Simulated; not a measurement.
**Eu₈TmZn₇: geometry relaxation (part 1 of 2)**

- system: Eu₈TmZn₇ (defect cell, 16 atoms in the cell)
- method: DFT PBEsol, scalar-relativistic, plane waves, PAW, spin-polarised

The run did not end well. It belongs to a series of runs on one base structure; here: Tm_Zn, charge +0, atoms relaxed at the host's cell. Figures and captions count atoms from 1; the log counts them from 0 in places.

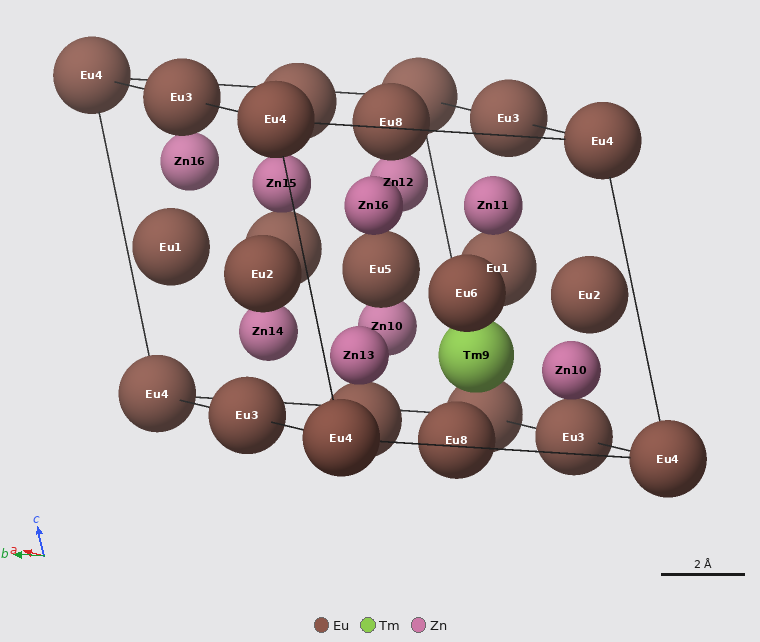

*The structure as given in the input (spheres-only view of the cell of the calculation, seen at an oblique angle; atoms are numbered from 1 in the order of the input). An atom can appear more than once, as a periodic image.*

**Input file**
```yaml
crystal:
  lattice:
    - [0.0, 0.0, -7.2998766984]
    - [7.2998766984, 0.0, -3.6499383492]
    - [0.0, -7.2998766984, -3.6499383492]
  atoms:
    - { symbol: Eu, position: [0.7571111421, -0.0057242558, 0.4988886274], spin: 7.44 }
    - { symbol: Eu, position: [0.2668476005, -0.0071592033, 0.482770744], spin: 7.44 }
    - { symbol: Eu, position: [0.5039995309, 0.0026674871, 0.0035112882], spin: 7.44 }
    - { symbol: Eu, position: [0.003330637, -0.0030655988, 0.003371832], spin: 7.44 }
    - { symbol: Eu, position: [0.5030426808, 0.4950597293, 0.4972601552], spin: 7.44 }
    - { symbol: Eu, position: [0.023327356, 0.5039943571, 0.4874737027], spin: 7.44 }
    - { symbol: Eu, position: [0.7545584979, 0.5103311679, -0.0122187597], spin: 7.44 }
    - { symbol: Eu, position: [0.2514247985, 0.5060759524, -0.0057685071], spin: 7.44 }
    - { symbol: Tm, position: [0.5068429656, 0.2522545184, 0.2428066986], spin: 2.0 }
    - { symbol: Zn, position: [0.0083826175, 0.2374631999, 0.2649032307] }
    - { symbol: Zn, position: [0.2544762945, 0.2414836901, 0.7485077601] }
    - { symbol: Zn, position: [0.7514185447, 0.250480093, 0.7509132308] }
    - { symbol: Zn, position: [0.231006754, 0.764655369, 0.2460472484] }
    - { symbol: Zn, position: [0.75, 0.75, 0.25] }
    - { symbol: Zn, position: [0.5, 0.75, 0.75] }
    - { symbol: Zn, position: [0.0, 0.75, 0.75] }
basis:
  ecutwfc: 420
  xc_grid: 2
kpoints:
  mp_grid: { grid: [4, 4, 4], shift: [0.0, 0.0, 0.0] }
hamiltonian:
  xc: pbesol
scf:
  occupations: { method: gaussian, width: 0.05 }
  lower_state_search: "off"
output:
  forces: true
  stress: false
  eigenvalues: true
  populations: true
  hubbard: { sites: [{ species: Tm, l: f }] }
  write_density: true
  write_potential: true
  elf: true
  volumetric_format: npy
magnetization:
  spin_polarized: true
relax:
  adjacent_minimum: "off"
  f_tol: 0.03
  max_steps: 40
checkpoint:
  read: start.run
  write: ck
  compress: false
  write_wavefunctions: false
  write_every: 100000
```

Machine: 8 threads of Intel Xeon (Sapphire Rapids), 32 GiB of memory available, shared host.

Run as:
```bash
dft run input.yaml --threads 8 --pin off --max-ram 14336MiB --backend cpu --events-out ev --progress --plain --runs-dir out
```

**Log**
```
Eu: projections on atomic orbitals take those of the free atom [Kr 4d10] 4f7 5s2 5p6 5d0 6s2, of charge +0.00 (hamiltonian.pseudopotentials.projection_atoms); the dataset's partial waves leave at most 1.0e-3 of an orbital's norm unspanned inside its sphere
Tm: projections on atomic orbitals take those of the free atom [Kr 4d10] 4f13 5s2 5p6 5d0 6s2, of charge +0.00 (hamiltonian.pseudopotentials.projection_atoms); the dataset's partial waves leave at most 2.0e-4 of an orbital's norm unspanned inside its sphere
Engine: dft, x86_64-unknown-linux-gnu
Pseudopotentials: kind: paw
Pseudopotential: Eu, paw, valence charge 17, recommended cutoff 420 eV (normal), Eu.paw
Pseudopotential: Tm, paw, valence charge 23, recommended cutoff 420 eV (normal), Tm.paw
Pseudopotential: Zn, paw, valence charge 12, recommended cutoff 420 eV (normal), Zn.paw
Functional definition: PBEsol
  exchange = pbesol_x
  correlation = pbesol_c
Crystal: 16 atoms, lattice volume = 388.997 Å³
Basis set: ecut = 420 eV, 7557 PW (Γ), exchange–correlation on 100×120×120 points (8 copies of the dense FFT grid, shifted against one another)
Bands: 183, of which v1, the nominal top of the filled ones, is band 122 counted from 1 (121 counted from 0)
Symmetry: 1 space group operations
Space group: P1 (ITA 1), of the structure as read, at distance tolerance 7.3e-5 Å
Magnetic group: BNS 1.1 (UNI 1), of the structure as read, at distance tolerance 7.3e-5 Å
k-points: 36 of 64 (time reversal used)
Non-local potential: Eu, projectors of the file, l = 0: 3, l = 1: 2, l = 2: 2, l = 3: 3
Non-local potential: Tm, projectors of the file, l = 0: 3, l = 1: 2, l = 2: 2, l = 3: 3
Non-local potential: Zn, projectors of the file, l = 0: 2, l = 1: 2, l = 2: 3, l = 3: 1
PAW form: soft (Blöchl's): semilocal exchange-correlation on the pseudo side does not see the compensation charge
PAW frozen core: Eu, regenerated for the run's functional, and the local potential with it (the file was generated under x = pbe(κ = 0.804, μ = 0.2195149727645171), c = pbe(β = 0.06672455060314922))
PAW frozen core: Tm, regenerated for the run's functional, and the local potential with it (the file was generated under x = pbe(κ = 0.804, μ = 0.2195149727645171), c = pbe(β = 0.06672455060314922))
PAW frozen core: Zn, regenerated for the run's functional, and the local potential with it (the file was generated under x = pbe(κ = 0.804, μ = 0.2195149727645171), c = pbe(β = 0.06672455060314922))
PAW one-centre angular grid: Eu, 590 points (default); XC on 64 Gauss nodes
PAW one-centre angular grid: Tm, 590 points (default); XC on 64 Gauss nodes
PAW one-centre angular grid: Zn, 590 points (default); XC on 64 Gauss nodes
Initial density: read from a saved state, or passed on in memory by an earlier SCF of this step, an earlier step, the calling program or the single point that the run made first
Stability of the state it starts from, as read at its close in the collinear treatment: not read negative (Ritz values of 1 − χ₀K, real part plus size of imaginary part, from 0.15 to 0.15, by its mixing steps under no symmetry); its run was given moments
Starting moments: Σ|m| = 61.52 μB on 9 of 16 sites; this step starts from the density that it was given
Initial wavefunctions: pseudopotential atomic-orbital guess
Functional: x = pbesol(κ = 0.804, μ = 0.12345679012345678), c = pbesol(β = 0.046)
iter 1 solved again at ethr=1.69e-3 eV; its pass at ethr=3.10e-3 eV (dr2=4.11e0 eV) is discarded
SCF iter   1: F=—  HF=-105079.856026 eV  |F-HF|=—  |Δ(HF+E_count)|=         —  Δρ=2.93e-2 (↑2.93e-2 ↓7.71e-3)  dr2=3.99e0  dr2_m=7.48e-1  M=57.612 μB ∫|m|=59.025 μB  β_m=0.30  ethr=1.69e-3  ⟨swp⟩=1.4  Hψ=66623  notcnv=0
preconditioner: auto → Kerker (q_TF=auto, 2.523 Å⁻¹)  [metal: Δε(μ)=0.002 eV  Ē_g=10.575 eV  σ=0.050 eV  W_gap=0.02  n_scr=98 (ndim 8)  ℏωp=28.2 eV  f_vac=0.000  D(μ)=21.05/eV (n_scr^D=190)]
spin=Collinear: Kerker preconditioning applied to the charge; magnetization (m = ρ↑ − ρ↓) channel mixes plain (no charge-response kernel on spin).
SCF iter   2: F=—  HF=-105088.572155 eV  |F-HF|=—  |Δ(HF+E_count)|=    8.72e0  Δρ=3.48e-1 (↑3.48e-1 ↓2.49e-1)  dr2=1.22e3  dr2_m=9.28e0  M=58.070 μB ∫|m|=63.225 μB  β_m=0.04  ethr=1.64e-3  ⟨swp⟩=5.1  Hψ=35302  notcnv=0  defer=5  recentre
SCF iter   3: F=—  HF=-105079.898117 eV  |F-HF|=—  |Δ(HF+E_count)|=    8.67e0  Δρ=3.71e-2 (↑3.71e-2 ↓7.82e-3)  dr2=6.03e0  dr2_m=1.12e0  M=57.652 μB ∫|m|=58.826 μB  β_m=0.04  ethr=1.64e-3  ⟨swp⟩=3.2  Hψ=27840  notcnv=0  defer=1697
SCF iter   4: F=—  HF=-105079.847987 eV  |F-HF|=—  |Δ(HF+E_count)|=   5.01e-2  Δρ=2.11e-2 (↑2.11e-2 ↓7.46e-3)  dr2=2.57e0  dr2_m=3.86e-1  M=57.450 μB ∫|m|=59.056 μB  β_m=0.02  ethr=1.64e-3  ⟨swp⟩=1.6  Hψ=15332  notcnv=0  defer=1604
SCF iter   5: F=—  HF=-105079.842912 eV  |F-HF|=—  |Δ(HF+E_count)|=   5.08e-3  Δρ=1.30e-2 (↑1.30e-2 ↓7.26e-3)  dr2=1.27e0  dr2_m=2.32e-1  M=57.121 μB ∫|m|=59.607 μB  β_m=0.09  ethr=1.06e-3  ⟨swp⟩=1.5  Hψ=11533  notcnv=0  defer=1787
SCF iter   6: F=—  HF=-105079.856752 eV  |F-HF|=—  |Δ(HF+E_count)|=   1.38e-2  Δρ=1.28e-2 (↑1.28e-2 ↓7.08e-3)  dr2=1.54e0  dr2_m=1.01e-1  M=57.148 μB ∫|m|=58.859 μB  β_m=0.04  ethr=5.24e-4  ⟨swp⟩=2.0  Hψ=14839  notcnv=0  defer=1803
SCF iter   7: F=—  HF=-105079.859163 eV  |F-HF|=—  |Δ(HF+E_count)|=   2.41e-3  Δρ=1.18e-2 (↑1.18e-2 ↓7.11e-3)  dr2=1.43e0  dr2_m=7.39e-2  M=57.075 μB ∫|m|=58.765 μB  β_m=0.05  ethr=5.24e-4  ⟨swp⟩=1.1  Hψ=11809  notcnv=0  defer=1785
SCF iter   8: F=—  HF=-105079.862341 eV  |F-HF|=—  |Δ(HF+E_count)|=   3.18e-3  Δρ=1.42e-2 (↑1.42e-2 ↓7.80e-3)  dr2=1.80e0  dr2_m=5.88e-2  M=56.900 μB ∫|m|=58.367 μB  β_m=0.08  ethr=5.24e-4  ⟨swp⟩=3.3  Hψ=15730  notcnv=0  defer=1799
SCF iter   9: F=—  HF=-105079.833404 eV  |F-HF|=—  |Δ(HF+E_count)|=   2.89e-2  Δρ=9.60e-3 (↑3.14e-3 ↓9.60e-3)  dr2=5.89e-1  dr2_m=4.43e-2  M=56.521 μB ∫|m|=58.099 μB  β_m=0.12  ethr=5.24e-4  ⟨swp⟩=2.2  Hψ=18641  notcnv=0  defer=1791
SCF iter  10: F=—  HF=-105079.851403 eV  |F-HF|=—  |Δ(HF+E_count)|=   1.80e-2  Δρ=2.20e-2 (↑2.20e-2 ↓6.51e-3)  dr2=9.32e-1  dr2_m=7.07e-1  M=56.369 μB ∫|m|=58.857 μB  β_m=0.38  ethr=2.43e-4  ⟨swp⟩=4.8  Hψ=19256  notcnv=0  defer=1837  recentre
SCF iter  11: F=—  HF=-105080.008633 eV  |F-HF|=—  |Δ(HF+E_count)|=   1.57e-1  Δρ=1.07e-1 (↑1.07e-1 ↓4.05e-3)  dr2=3.63e1  dr2_m=1.08e1  M=55.229 μB ∫|m|=60.411 μB  β_m=0.34  ethr=2.43e-4  ⟨swp⟩=3.4  Hψ=18568  notcnv=0  defer=1840
SCF iter  12: F=—  HF=-105079.946738 eV  |F-HF|=—  |Δ(HF+E_count)|=   6.19e-2  Δρ=4.17e-2 (↑4.17e-2 ↓4.85e-3)  dr2=7.32e0  dr2_m=1.25e0  M=56.836 μB ∫|m|=57.672 μB  β_m=0.24  ethr=2.43e-4  ⟨swp⟩=4.4  Hψ=24504  notcnv=0  defer=1821
SCF iter  13: F=—  HF=-105079.855665 eV  |F-HF|=—  |Δ(HF+E_count)|=   9.11e-2  Δρ=4.29e-3 (↑4.29e-3 ↓1.06e-3)  dr2=8.36e-2  dr2_m=1.82e-2  M=56.359 μB ∫|m|=58.538 μB  β_m=0.21  ethr=2.43e-4  ⟨swp⟩=3.3  Hψ=17678  notcnv=0  defer=1809
SCF iter  14: F=—  HF=-105079.851895 eV  |F-HF|=—  |Δ(HF+E_count)|=   3.77e-3  Δρ=9.55e-3 (↑9.55e-3 ↓4.80e-4)  dr2=3.23e-1  dr2_m=8.26e-2  M=56.165 μB ∫|m|=58.616 μB  β_m=0.20  ethr=3.44e-5  ⟨swp⟩=3.8  Hψ=19026  notcnv=0  defer=1822  recentre
SCF iter  15: F=—  HF=-105079.849912 eV  |F-HF|=—  |Δ(HF+E_count)|=   1.98e-3  Δρ=3.74e-3 (↑3.74e-3 ↓2.86e-4)  dr2=5.32e-2  dr2_m=1.13e-2  M=56.176 μB ∫|m|=58.468 μB  β_m=0.19  ethr=3.44e-5  ⟨swp⟩=2.6  Hψ=13143  notcnv=0  defer=1814
SCF iter  16: F=—  HF=-105079.849616 eV  |F-HF|=—  |Δ(HF+E_count)|=   2.97e-4  Δρ=4.23e-3 (↑4.23e-3 ↓3.05e-4)  dr2=7.17e-2  dr2_m=1.40e-2  M=56.148 μB ∫|m|=58.470 μB  β_m=0.33  ethr=2.19e-5  ⟨swp⟩=1.1  Hψ=12088  notcnv=0  defer=1807
SCF iter  17: F=—  HF=-105079.852729 eV  |F-HF|=—  |Δ(HF+E_count)|=   3.11e-3  Δρ=1.06e-2 (↑1.06e-2 ↓2.31e-4)  dr2=3.89e-1  dr2_m=9.85e-2  M=56.312 μB ∫|m|=58.185 μB  β_m=0.40  ethr=2.19e-5  ⟨swp⟩=1.4  Hψ=11673  notcnv=0  defer=1807  recentre
SCF iter  18: F=—  HF=-105079.852018 eV  |F-HF|=—  |Δ(HF+E_count)|=   7.11e-4  Δρ=6.25e-3 (↑6.25e-3 ↓1.44e-4)  dr2=1.38e-1  dr2_m=3.41e-2  M=56.269 μB ∫|m|=58.269 μB  β_m=0.43  ethr=2.19e-5  ⟨swp⟩=1.8  Hψ=12886  notcnv=0  defer=1806
SCF iter  19: F=—  HF=-105079.854483 eV  |F-HF|=—  |Δ(HF+E_count)|=   2.46e-3  Δρ=3.44e-3 (↑3.44e-3 ↓1.37e-4)  dr2=4.69e-2  dr2_m=1.08e-2  M=56.222 μB ∫|m|=58.445 μB  β_m=0.13  ethr=2.19e-5  ⟨swp⟩=4.3  Hψ=15182  notcnv=0  defer=1812
SCF iter  20: F=—  HF=-105079.853066 eV  |F-HF|=—  |Δ(HF+E_count)|=   1.42e-3  Δρ=2.88e-3 (↑2.88e-3 ↓1.21e-4)  dr2=2.72e-2  dr2_m=7.91e-3  M=56.215 μB ∫|m|=58.470 μB  β_m=0.24  ethr=1.93e-5  ⟨swp⟩=2.1  Hψ=14189  notcnv=0  defer=1815
SCF iter  21: F=—  HF=-105079.853971 eV  |F-HF|=—  |Δ(HF+E_count)|=   9.05e-4  Δρ=4.47e-3 (↑4.47e-3 ↓2.34e-4)  dr2=6.15e-2  dr2_m=1.94e-2  M=56.189 μB ∫|m|=58.491 μB  β_m=0.20  ethr=1.12e-5  ⟨swp⟩=2.9  Hψ=15306  notcnv=0  defer=1817
SCF iter  22: F=—  HF=-105079.853952 eV  |F-HF|=—  |Δ(HF+E_count)|=   1.87e-5  Δρ=6.23e-3 (↑6.23e-3 ↓1.43e-4)  dr2=1.27e-1  dr2_m=3.56e-2  M=56.165 μB ∫|m|=58.534 μB  β_m=0.51  ethr=1.12e-5  ⟨swp⟩=2.6  Hψ=12958  notcnv=0  defer=1817
SCF iter  23: F=—  HF=-105079.854619 eV  |F-HF|=—  |Δ(HF+E_count)|=   6.67e-4  Δρ=5.63e-3 (↑5.63e-3 ↓9.95e-5)  dr2=1.09e-1  dr2_m=2.78e-2  M=56.151 μB ∫|m|=58.510 μB  β_m=0.31  ethr=1.12e-5  ⟨swp⟩=3.0  Hψ=13697  notcnv=0  defer=1816
SCF iter  24: F=—  HF=-105079.854328 eV  |F-HF|=—  |Δ(HF+E_count)|=   2.91e-4  Δρ=2.92e-3 (↑2.92e-3 ↓1.68e-4)  dr2=2.93e-2  dr2_m=7.83e-3  M=56.228 μB ∫|m|=58.350 μB  β_m=0.31  ethr=1.12e-5  ⟨swp⟩=3.1  Hψ=15649  notcnv=0  defer=1808
SCF iter  25: F=—  HF=-105079.854973 eV  |F-HF|=—  |Δ(HF+E_count)|=   6.44e-4  Δρ=4.91e-3 (↑4.91e-3 ↓1.75e-4)  dr2=8.23e-2  dr2_m=2.18e-2  M=56.233 μB ∫|m|=58.297 μB  β_m=0.38  ethr=1.12e-5  ⟨swp⟩=2.1  Hψ=13863  notcnv=0  defer=1809  recentre
SCF iter  26: F=—  HF=-105079.854975 eV  |F-HF|=—  |Δ(HF+E_count)|=   2.06e-6  Δρ=3.65e-3 (↑3.65e-3 ↓1.67e-4)  dr2=4.88e-2  dr2_m=1.11e-2  M=56.153 μB ∫|m|=58.464 μB  β_m=0.22  ethr=1.12e-5  ⟨swp⟩=3.3  Hψ=13783  notcnv=0  defer=1806
SCF iter  27: F=—  HF=-105079.854539 eV  |F-HF|=—  |Δ(HF+E_count)|=   4.36e-4  Δρ=1.37e-3 (↑1.37e-3 ↓8.35e-5)  dr2=6.62e-3  dr2_m=1.72e-3  M=56.203 μB ∫|m|=58.374 μB  β_m=0.04  ethr=1.12e-5  ⟨swp⟩=1.2  Hψ=11870  notcnv=0  defer=1805
SCF iter  28: F=—  HF=-105079.854601 eV  |F-HF|=—  |Δ(HF+E_count)|=   6.23e-5  Δρ=7.74e-4 (↑7.74e-4 ↓9.06e-5)  dr2=1.70e-3  dr2_m=6.01e-4  M=56.198 μB ∫|m|=58.387 μB  β_m=0.08  ethr=2.72e-6  ⟨swp⟩=1.3  Hψ=11565  notcnv=0  defer=1805
SCF iter  29: F=—  HF=-105079.855161 eV  |F-HF|=—  |Δ(HF+E_count)|=   5.59e-4  Δρ=2.22e-3 (↑2.22e-3 ↓9.64e-5)  dr2=1.60e-2  dr2_m=4.59e-3  M=56.203 μB ∫|m|=58.348 μB  β_m=0.05  ethr=6.99e-7  ⟨swp⟩=2.0  Hψ=17913  notcnv=0  defer=1805  recentre
SCF iter  30: F=—  HF=-105079.854889 eV  |F-HF|=—  |Δ(HF+E_count)|=   2.72e-4  Δρ=8.97e-4 (↑8.97e-4 ↓5.38e-5)  dr2=2.71e-3  dr2_m=7.33e-4  M=56.199 μB ∫|m|=58.377 μB  β_m=0.06  ethr=6.99e-7  ⟨swp⟩=2.0  Hψ=12040  notcnv=0  defer=1805
SCF iter  31: F=—  HF=-105079.855651 eV  |F-HF|=—  |Δ(HF+E_count)|=   7.62e-4  Δρ=9.64e-4 (↑9.64e-4 ↓3.03e-5)  dr2=3.06e-3  dr2_m=8.38e-4  M=56.174 μB ∫|m|=58.410 μB  β_m=0.34  ethr=6.99e-7  ⟨swp⟩=2.0  Hψ=14913  notcnv=0  defer=1804
SCF iter  32: F=—  HF=-105079.858280 eV  |F-HF|=—  |Δ(HF+E_count)|=   2.63e-3  Δρ=9.05e-3 (↑9.05e-3 ↓1.71e-4)  dr2=2.82e-1  dr2_m=7.16e-2  M=56.077 μB ∫|m|=58.566 μB  β_m=0.07  ethr=6.99e-7  ⟨swp⟩=2.0  Hψ=16663  notcnv=0  defer=1804  recentre
SCF iter  33: F=—  HF=-105079.856227 eV  |F-HF|=—  |Δ(HF+E_count)|=   2.05e-3  Δρ=3.22e-3 (↑3.22e-3 ↓6.18e-5)  dr2=3.60e-2  dr2_m=9.15e-3  M=56.147 μB ∫|m|=58.454 μB  β_m=0.34  ethr=6.99e-7  ⟨swp⟩=2.0  Hψ=15382  notcnv=0  defer=1804
SCF iter  34: F=—  HF=-105079.857065 eV  |F-HF|=—  |Δ(HF+E_count)|=   8.39e-4  Δρ=3.84e-3 (↑3.84e-3 ↓7.61e-5)  dr2=5.10e-2  dr2_m=1.30e-2  M=56.134 μB ∫|m|=58.461 μB  β_m=0.22  ethr=6.99e-7  ⟨swp⟩=2.0  Hψ=17059  notcnv=0  defer=1805
SCF iter  35: F=—  HF=-105079.858772 eV  |F-HF|=—  |Δ(HF+E_count)|=   1.71e-3  Δρ=6.18e-3 (↑6.18e-3 ↓1.59e-4)  dr2=1.40e-1  dr2_m=3.26e-2  M=56.219 μB ∫|m|=58.256 μB  β_m=0.10  ethr=6.99e-7  ⟨swp⟩=3.5  Hψ=23399  notcnv=0  defer=1814  recentre
SCF iter  36: F=—  HF=-105079.857372 eV  |F-HF|=—  |Δ(HF+E_count)|=   1.40e-3  Δρ=5.23e-3 (↑5.23e-3 ↓1.12e-4)  dr2=9.31e-2  dr2_m=2.47e-2  M=56.125 μB ∫|m|=58.493 μB  β_m=0.03  ethr=6.99e-7  ⟨swp⟩=3.3  Hψ=23633  notcnv=0  defer=1825
SCF iter  37: F=—  HF=-105079.857716 eV  |F-HF|=—  |Δ(HF+E_count)|=   3.44e-4  Δρ=4.35e-3 (↑4.35e-3 ↓1.21e-4)  dr2=6.39e-2  dr2_m=1.72e-2  M=56.125 μB ∫|m|=58.472 μB  β_m=0.09  ethr=6.99e-7  ⟨swp⟩=2.0  Hψ=16547  notcnv=0  defer=1816
SCF iter  38: F=—  HF=-105079.859345 eV  |F-HF|=—  |Δ(HF+E_count)|=   1.63e-3  Δρ=9.98e-3 (↑9.98e-3 ↓2.51e-4)  dr2=3.35e-1  dr2_m=9.07e-2  M=56.056 μB ∫|m|=58.576 μB  β_m=0.22  ethr=6.99e-7  ⟨swp⟩=2.4  Hψ=20093  notcnv=0  defer=1816  recentre
SCF iter  39: F=—  HF=-105079.858008 eV  |F-HF|=—  |Δ(HF+E_count)|=   1.34e-3  Δρ=5.73e-3 (↑5.73e-3 ↓1.51e-4)  dr2=1.09e-1  dr2_m=3.01e-2  M=56.109 μB ∫|m|=58.493 μB  β_m=0.06  ethr=6.99e-7  ⟨swp⟩=2.0  Hψ=16634  notcnv=0  defer=1817
SCF iter  40: F=—  HF=-105079.857997 eV  |F-HF|=—  |Δ(HF+E_count)|=   1.17e-5  Δρ=3.98e-3 (↑3.98e-3 ↓1.09e-4)  dr2=5.28e-2  dr2_m=1.45e-2  M=56.110 μB ∫|m|=58.450 μB  β_m=0.47  ethr=6.99e-7  ⟨swp⟩=2.0  Hψ=17663  notcnv=0  defer=1812
SCF iter  41: F=—  HF=-105079.859161 eV  |F-HF|=—  |Δ(HF+E_count)|=   1.16e-3  Δρ=7.53e-3 (↑7.53e-3 ↓1.34e-4)  dr2=1.98e-1  dr2_m=5.03e-2  M=56.061 μB ∫|m|=58.513 μB  β_m=0.43  ethr=6.99e-7  ⟨swp⟩=3.2  Hψ=20339  notcnv=0  defer=1815  recentre
SCF iter  42: F=—  HF=-105079.858497 eV  |F-HF|=—  |Δ(HF+E_count)|=   6.63e-4  Δρ=4.30e-3 (↑4.30e-3 ↓8.66e-5)  dr2=6.33e-2  dr2_m=1.64e-2  M=56.182 μB ∫|m|=58.286 μB  β_m=0.28  ethr=6.99e-7  ⟨swp⟩=3.6  Hψ=23530  notcnv=0  defer=1817
SCF iter  43: F=—  HF=-105079.858357 eV  |F-HF|=—  |Δ(HF+E_count)|=   1.40e-4  Δρ=5.19e-3 (↑5.19e-3 ↓9.05e-5)  dr2=9.30e-2  dr2_m=2.38e-2  M=56.185 μB ∫|m|=58.258 μB  β_m=0.18  ethr=6.99e-7  ⟨swp⟩=2.9  Hψ=16816  notcnv=0  defer=1815
SCF iter  44: F=—  HF=-105079.857828 eV  |F-HF|=—  |Δ(HF+E_count)|=   5.29e-4  Δρ=6.50e-4 (↑6.50e-4 ↓2.28e-5)  dr2=1.42e-3  dr2_m=3.66e-4  M=56.143 μB ∫|m|=58.351 μB  β_m=0.16  ethr=6.99e-7  ⟨swp⟩=2.0  Hψ=12776  notcnv=0  defer=1813
SCF iter  45: F=—  HF=-105079.857823 eV  |F-HF|=—  |Δ(HF+E_count)|=   4.73e-6  Δρ=9.57e-5 (↑9.57e-5 ↓2.04e-5)  dr2=3.43e-5  dr2_m=8.32e-6  M=56.141 μB ∫|m|=58.366 μB  β_m=0.18  ethr=5.83e-7  ⟨swp⟩=1.7  Hψ=11859  notcnv=0  defer=1813
SCF iter  46: F=—  HF=-105079.857345 eV  |F-HF|=—  |Δ(HF+E_count)|=   4.78e-4  Δρ=3.07e-4 (↑3.07e-4 ↓1.50e-5)  dr2=3.23e-4  dr2_m=8.04e-5  M=56.143 μB ∫|m|=58.360 μB  β_m=0.18  ethr=1.41e-8  ⟨swp⟩=2.0  Hψ=20496  notcnv=0  defer=1811
```

Timing: the PBEsol relaxation behind this (16 atoms in its input) lasted 6.4 min of wall time on 8 threads of Intel Xeon Platinum 8488C (Sapphire Rapids). The machine was shared, so the time is rough. The program was a development build.
